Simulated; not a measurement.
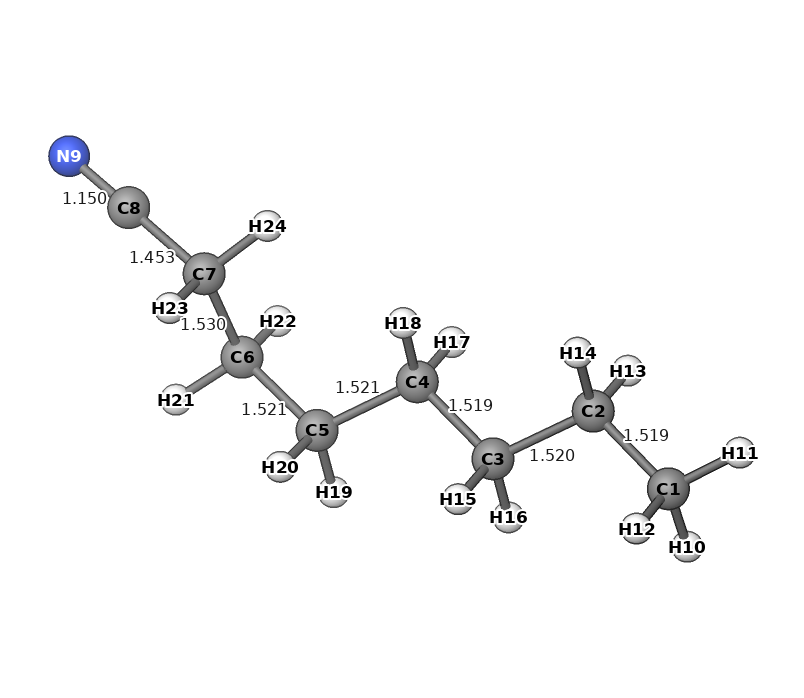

Bond lengths are marked in Å; every bond is drawn as one stick. The geometry was computed by an optimisation with PBE0-D4/def2-TZVP. No frequency run is at hand to confirm it as a minimum.

### Which of the marked bonds are single, double, triple or aromatic?

C1–C2 single; C2–C3 single; C3–C4 single; C4–C5 single; C5–C6 single; C6–C7 single; C7–C8 single; C8–N9 triple.

### Give the structure as SMILES.

CCCCCCCC#N

Run time: the PBE0-D4/def2-TZVP relaxation behind this took 48 s of wall time on one NVIDIA H100 GPU, with 5 threads of AMD EPYC 7R13. Shared host and GPU; development build.
